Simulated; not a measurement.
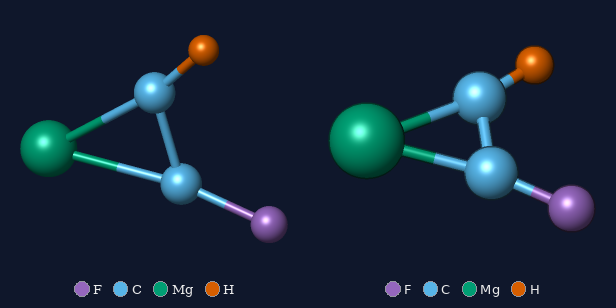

The same structure drawn twice, from different directions.

Question: Count the atoms of each element.

Answer: C2HFMg, 5 atoms: 2 carbon, 1 hydrogen, 1 fluorine and 1 magnesium.

Question: How many atoms are distinct by symmetry?

Answer: 5: 1 F, 1 C, 1 C, 1 Mg, 1 H.

Question: Count the bonded pairs by element.

Answer: 2 C–Mg, 1 C–F, 1 C–H, 1 C–C. Sticks follow a distance rule.

More results for the same structure follow; atom numbers are the same in all pictures, views and colours differ. Computed geometry: PBE0-D4/def2-TZVP optimisation. No frequency run is at hand to confirm it as a minimum.

Shape

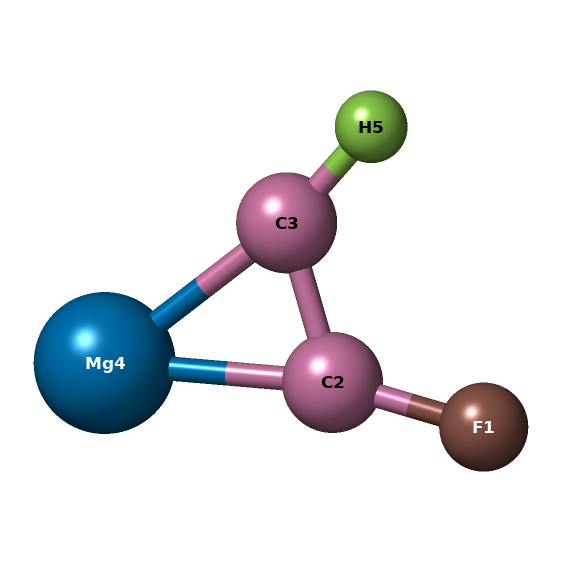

Atoms carry their numbers in the input. No frequency run is at hand to confirm it as a minimum.

Give these bond angles: F1–C2–C3, F1–C2–Mg4, C3–C2–Mg4, C2–C3–Mg4, C2–C3–H5, Mg4–C3–H5, C2–Mg4–C3.

| angle | degrees |
| --- | --- |
| F1–C2–C3 | 121.2 |
| F1–C2–Mg4 | 168.7 |
| C3–C2–Mg4 | 70.1 |
| C2–C3–Mg4 | 69.1 |
| C2–C3–H5 | 121.6 |
| Mg4–C3–H5 | 169.3 |
| C2–Mg4–C3 | 40.8 |

Electronic properties

No frequency run is at hand to confirm it as a minimum. Properties computed with RKS PBE0-D4/def2-TZVPP.

Question: Give the HOMO energy (Kohn–Sham orbital) at this level.

Answer: −5.99 eV.

Question: Estimate the LUMO energy (Kohn–Sham orbital).

Answer: −3.12 eV.

Dipole moment

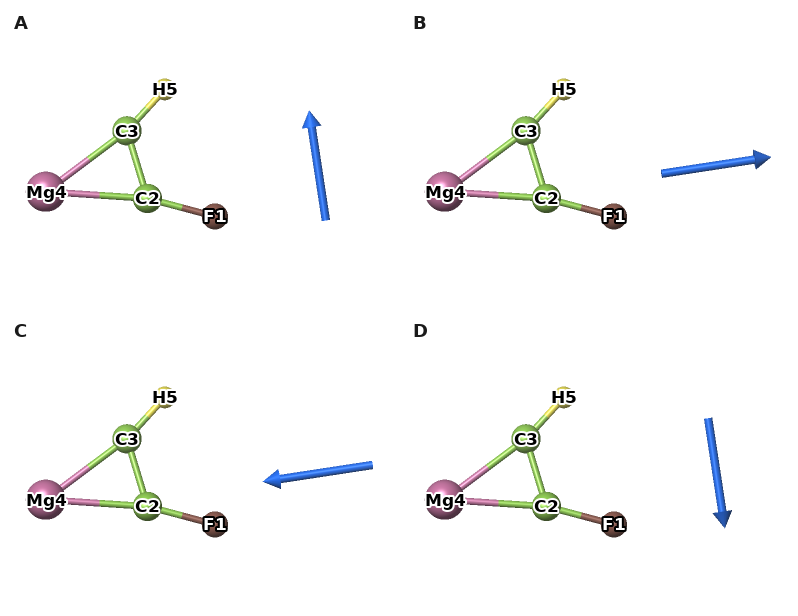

The same molecule four times, each with an arrow. No frequency run is at hand to confirm it as a minimum. Level of theory: RKS PBE0-D4/def2-TZVP.

Question: Which arrow points along the dipole moment, from the negative to the positive end?

Answer: C. The dipole moment is 6.54 D; it points from the side of F1 to the side of Mg4 (the outermost atoms at the two ends).

Charges

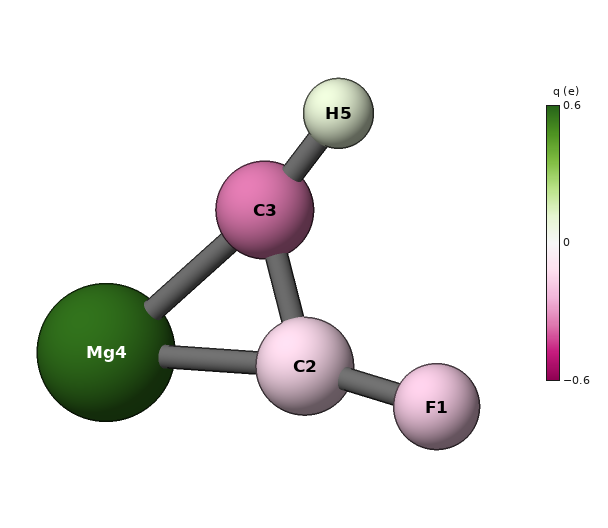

Atoms are coloured by their Mulliken charges. No frequency run is at hand to confirm it as a minimum. Level of theory: RKS PBE0-D4/def2-TZVP.

Give the Mulliken charges atom by atom.

| atom | value (e) |
| --- | --- |
| F1 | −0.18 |
| C2 | −0.14 |
| C3 | −0.35 |
| Mg4 | 0.57 |
| H5 | 0.10 |

Mulliken values depend strongly on the basis set and can even reverse the polarity of a bond.

Wall-clock times with 5 atoms in the input: PBE0-D4/def2-TZVPP, 1.9 s; PBE0-D4/def2-TZVP, 19 s. They ran on 2 threads of Arm Neoverse V1. Launch command: `dft run in.yaml --threads 2 --pin off --events-out ev --progress --plain --max-ram 4352MiB`. Each time covers all that its run computed. The hosts were shared, and the program was a development build.
